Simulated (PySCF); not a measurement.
## Electronic structure of C₄H₉ClOSi in real space

Input file:

```
{"job": {"kind": "uv", "xc": "wB97X-D", "basis": "def2-SVPD", "nstates": 8, "ntriplets": 3}, "charge": 0, "multiplicity": 1}
Cl     2.789294    -1.739970     0.404065
C      2.112593    -0.111850     0.226437
C      0.684672    -0.067849     0.755764
C     -0.287450    -0.932932    -0.054475
C     -1.690496    -0.367620     0.164546
Si    -1.326852     1.493049     0.364731
O      0.260619     1.275009     0.706017
H      2.745430     0.575560     0.787841
H      2.136741     0.147595    -0.832600
H      0.681331    -0.387318     1.807105
H     -0.203482    -1.979130     0.239510
H     -0.022602    -0.849471    -1.110802
H     -2.351155    -0.636062    -0.655471
H     -2.122694    -0.780716     1.076277
H     -1.427768     2.265552    -0.868087
H     -1.985780     2.105096     1.512698
```

Run with:

```sh
OMP_NUM_THREADS=1 python probes_run.py task.json out
```

Geometry: GFN2-xTB.

These are results of PySCF 2.14.0, wB97X-D/def2-SVPD, SCF density, gas phase, not measurements.

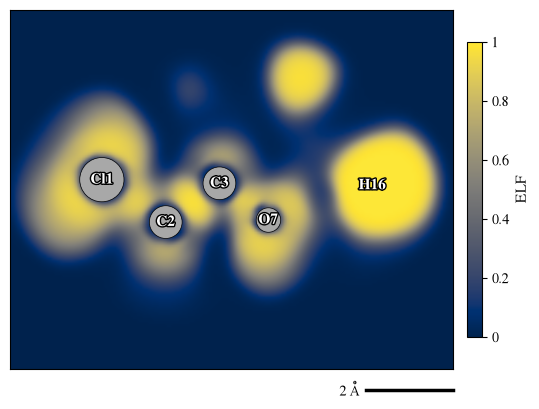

Figure 1. Electron localisation function on the plane of atoms C2, C3 and O7. Grey discs cover the atomic cores.

### What do the fields say about this system?

- The section cuts through Cl, C, O and H sites.
- C–O (1.41 Å): the ELF peaks at about 0.90 between the atoms; a polar covalent bond.
- C–C (1.52 Å): the ELF peaks at about 0.95 between the atoms: localised, covalent bonding.
- C–Cl (1.77 Å): the ELF peaks at about 0.90 between the atoms; localised, covalent bonding.
- The ELF also peaks beside O7 and Cl1, away from the bonds: lone-pair regions.

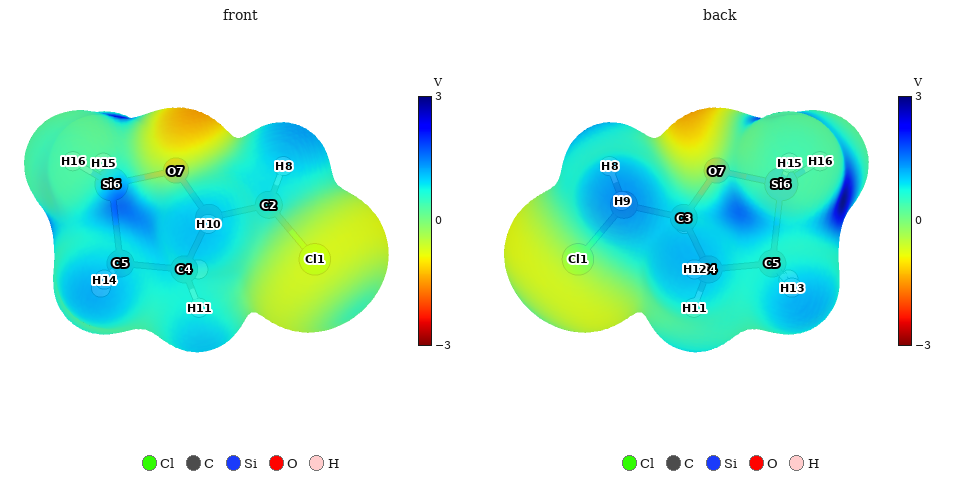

Figure 2. The molecular electrostatic potential painted on the density surface at 0.004 e/bohr³, seen from the front and from behind; red is negative and blue positive.

### Describe the electrostatic potential map.

The most negative region (about −1.4 V, or −32 kcal/mol for a unit charge) lies over O7, the most positive (about +2.5 V, or +58 kcal/mol for a unit charge) over Si6. Cl1 shows a σ-hole: about +0.5 V, or +12 kcal/mol for a unit charge at the tip opposite its bond, against about −0.6 V, or −14 kcal/mol for a unit charge on its flanks. O7 is a likely acceptor of a hydrogen bond.

### How polar is the molecule by this calculation?

Its dipole moment is 1.88 D.

The TDDFT wB97X-D/def2-SVPD run behind this (16 atoms in its input) took 2.2 min of wall time on one thread of Intel Xeon at 2.5 GHz, with a peak memory of 0.96 GiB. The host was shared with other jobs.
